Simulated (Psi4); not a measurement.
# NH3 (ammonia): MP2/def2-SVP (density fitting, density fitting for correlation, sweep point 3)

What is the vertical singlet–triplet gap of NH3 (ammonia) at MP2/def2-SVP (density fitting, density fitting for correlation, sweep point 3)? 

Program for the calculation: Psi4 1.11.

4 further runs of the same task are left out: 4 set aside as unsound or not needed.

### 1 The molecule

NH3: 4 atoms, total charge 0, spin state singlet. SMILES: `N`. Geometry: relaxed at PBE0-D4/def2-TZVP.

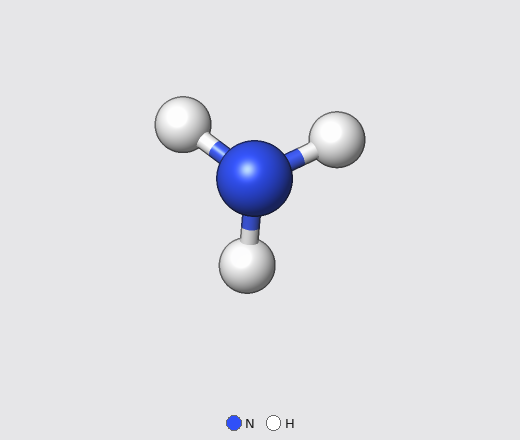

The structure, seen from a chosen angle (nitrogen blue, hydrogen white).

### 2 The energy at MP2/def2-SVP (density fitting, density fitting for correlation, sweep point 3)

h3n.dat reads:

```
memory 1600 mb

molecule {
  0 1
  N     -0.069910     0.249470     0.110930
  H      0.490470    -0.301820     0.749180
  H     -0.887480    -0.301940    -0.118910
  H      0.466920     0.354280    -0.741200
  symmetry c1
}

set {
  puream          true
  scf_type        df
  num_frozen_docc 1
  d_convergence   0.0001
  e_convergence   0.0001
}

energy('mp2/def2-SVP')
```

On the command line:

```console
psi4 -n 1 h3n.dat h3n.out
```

h3n.out:

```text
[...]
  Running in c1 symmetry.
[...]
  Nuclear repulsion =   11.949539011427511
[...]
  Multiplicity = 1
[...]
  Nalpha       = 5
  Nbeta        = 5
[...]
    Number of basis functions: 29
[...]
   @DF-RHF iter   1:   -56.07243790959465   -4.09617e-01   1.35428e-02 ADIIS/DIIS
[...]
   @DF-RHF iter   5:   -56.14873036021231   -1.06822e-05   2.42651e-05 DIIS
[...]
    Orbital Energies [Eh]
    ---------------------
    Doubly Occupied:
       1A    -15.534816     2A     -1.118592     3A     -0.620662
       4A     -0.620658     5A     -0.419461
[...]
  @DF-RHF Final Energy:   -56.14873036021231
   => Energetics <=
    Nuclear Repulsion Energy =             11.9495390114275111
    One-Electron Energy =                 -99.5677322315723075
    Two-Electron Energy =                  31.4694628599324879
    Total Energy =                        -56.1487303602123120
[...]
 Multipole Moments:
 ------------------------------------------------------------------------------------
     Multipole            Electronic (a.u.)      Nuclear  (a.u.)        Total (a.u.)
 ------------------------------------------------------------------------------------
 L = 1.  Multiply by 2.5417464519 to convert [e a0] to [Debye]
 Dipole X            :         -0.0426119            0.2156503            0.1730384
 Dipole Y            :          0.1520362           -0.7695439           -0.6175077
 Dipole Z            :          0.0676056           -0.3421840           -0.2745784
 Magnitude           :                                                    0.6976040
[...]
```

Run time: 3.6 s. Hardware: 1 thread of Intel Xeon at 2.70GHz, shared host; peak memory 0.19 GiB.

### 3 The triplet at the same level

job.dat reads:

```
memory 1600 MB

molecule system {
  0 3
  N     -0.069910     0.249470     0.110930
  H      0.490470    -0.301820     0.749180
  H     -0.887480    -0.301940    -0.118910
  H      0.466920     0.354280    -0.741200
  symmetry c1
}

set {
  basis def2-SVP
  reference uhf
  puream true
  scf_type df
  num_frozen_docc 1
  d_convergence 0.0001
  e_convergence 0.0001
  maxiter 100
}

E, wfn = energy("mp2", return_wfn=True)
```

On the command line:

```console
psi4 -n 1 job.dat job.out
```

job.out:

```text
[...]
  Running in c1 symmetry.
[...]
  Nuclear repulsion =   11.949539011427511
[...]
  Multiplicity = 3
[...]
  Nalpha       = 6
  Nbeta        = 4
[...]
    Number of basis functions: 29
[...]
   @DF-UHF iter   1:   -55.89269124096693   -2.29870e-01   6.39773e-03 DIIS/ADIIS
[...]
   @DF-UHF iter   5:   -55.91489676784705   -1.46809e-05   5.31781e-05 DIIS
[...]
   @S^2 Observed:                2.005007886E+00
[...]
    Orbital Energies [Eh]
    ---------------------
    Alpha Occupied:
       1A    -15.716579     2A     -1.312256     3A     -0.759588
       4A     -0.759583     5A     -0.690820     6A     -0.110088
    Alpha Virtual:
       7A      0.182771     8A      0.182772     9A      0.649780
      10A      0.649787    11A      0.770718    12A      0.789671
      13A      0.973751    14A      0.973752    15A      1.043636
      16A      1.356479    17A      1.356490    18A      1.814311
      19A      1.855313    20A      2.007977    21A      2.007987
      22A      2.322367    23A      2.322374    24A      2.645400
      25A      3.013732    26A      3.013741    27A      3.126437
[...]
  @DF-UHF Final Energy:   -55.91489676784705
   => Energetics <=
    Nuclear Repulsion Energy =             11.9495390114275111
    One-Electron Energy =                 -98.1087715271276721
    Two-Electron Energy =                  30.2443357478531070
    Total Energy =                        -55.9148967678470470
  UHF NO Occupations:
  HONO-2 :    4  A 1.9982226
  HONO-1 :    5  A 1.0000000
[...]
 Multipole Moments:
 ------------------------------------------------------------------------------------
     Multipole            Electronic (a.u.)      Nuclear  (a.u.)        Total (a.u.)
 ------------------------------------------------------------------------------------
 L = 1.  Multiply by 2.5417464519 to convert [e a0] to [Debye]
 Dipole X            :         -0.3020339            0.2156503           -0.0863836
 Dipole Y            :          1.0777716           -0.7695439            0.3082277
 Dipole Z            :          0.4792167           -0.3421840            0.1370327
 Magnitude           :                                                    0.3482017
[...]
```

Run time: 2.9 s. Hardware: 1 thread of Intel Xeon at 2.70GHz, shared host; peak memory 0.19 GiB.

### 4 Outcome

Level: MP2/def2-SVP (density fitting, density fitting for correlation, sweep point 3), 1 core orbital frozen.

| quantity | value |
| --- | --- |
| singlet: total energy | -56.33497 Eh |
| singlet: HOMO energy (Hartree–Fock orbitals) | -11.41 eV |
| singlet: LUMO energy (Hartree–Fock orbitals) | 4.83 eV |
| singlet: HOMO–LUMO gap (Hartree–Fock orbitals) | 16.24 eV |
| singlet: correlation energy (1 core orbital frozen) | -186.2 mEh |
| triplet: total energy | -56.07367 Eh |
| triplet: HOMO energy (Hartree–Fock orbitals) (highest over α and β) | -3.00 eV |
| triplet: LUMO energy (Hartree–Fock orbitals) (lowest over α and β) | 0.23 eV |
| triplet: correlation energy (1 core orbital frozen) | -158.8 mEh |
| triplet: ⟨S²⟩ of the reference determinant | 2.005 |
| vertical energy of the triplet above the singlet | 7.110 eV |

At this shape the triplet lies 7.11 eV (686 kJ/mol) above the singlet.
